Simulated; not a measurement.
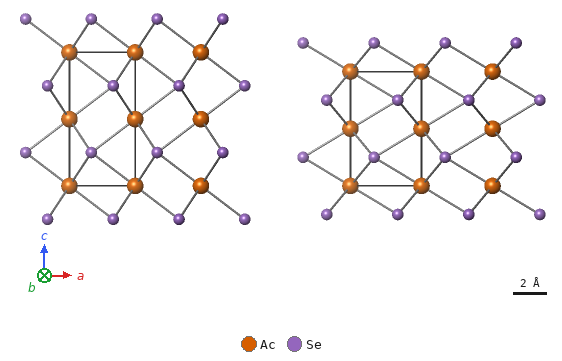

Two geometries of solid AcSe (built on the NiAs type) (coarse preliminary run), drawn at one scale. One is the start of a relaxation, the other its converged end. A ball-and-stick model of the cell of the calculation, repeated 2 × 1 × 1 with one cell outlined, seen along the b axis.

These are results of an electronic-structure code, DFT PBE, scalar-relativistic, plane waves, PAW, not measurements. Set-up: plane-wave cutoff 600 eV; k-point mesh 4 × 4 × 4; occupations gaussian; smearing width 0.05 eV; no spin polarisation; cell relaxed at fixed volume; force threshold 0.04 eV/Å; at most 40 steps.

**Which of the two is the end point?**

The left one is the relaxed one. After 4 accepted moves (5 points after the start) the energy has fallen by 114 meV per atom. All forces vanish by symmetry, so only the cell relaxes. The pressure goes from −3.31 to −5.53 GPa. At 1 point the geometry stayed and the basis and grid were re-selected for the new cell (energy shift of 0.2 meV per atom at most each time). The atoms keep their places relative to the cell (all moves are under 0.005 Å). The drawn cell changes at constant volume: a = b 4.991 → 4.619 Å (−7.5 %), c 6.957 → 8.123 Å (+16.8 %). Near-neighbour distances that change, for instance: Ac–Ac 3.478 → 4.061 Å, Ac–Se 3.366 → 3.352 Å. Among the angles between lasting bonds that change: Ac–Se–Ac 62.2° → 74.6°, Se–Ac–Se 95.7° → 87.1°, Ac–Se–Ac 95.7° → 87.1°. The space group stays P6_3/mmc (No. 194).

Run time: the PBE fixed-volume relaxation behind this (4 atoms in its input) took 42 s on 2 threads of Arm Neoverse V1, with a peak memory of 0.81 GiB. Command: `dft run input.yaml --threads 2 --pin off --max-ram 3072MiB --backend cpu --events-out ev --progress --plain --runs-dir out`. The host was shared with other jobs. The program was a development build.
